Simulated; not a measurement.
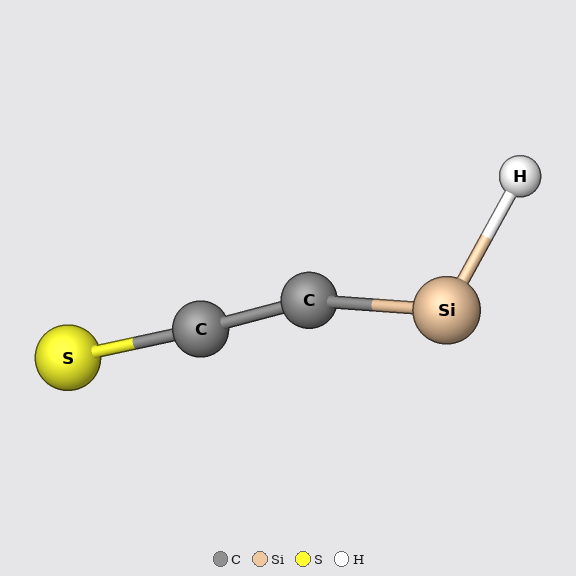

State: neutral, doublet. Computed geometry: PBE0-D4/def2-TZVP optimisation. No frequency run is at hand to confirm it as a minimum. Properties computed with UKS B3LYP-D4/def2-TZVPP.

### What is the ⟨S²⟩ of the determinant?

0.760.

Cost: the B3LYP-D4/def2-TZVPP run behind this (5 atoms in its input) needed 5.5 s of wall time on 2 threads of Arm Neoverse V1. The host was shared, so the time is rough. The program was a development build.
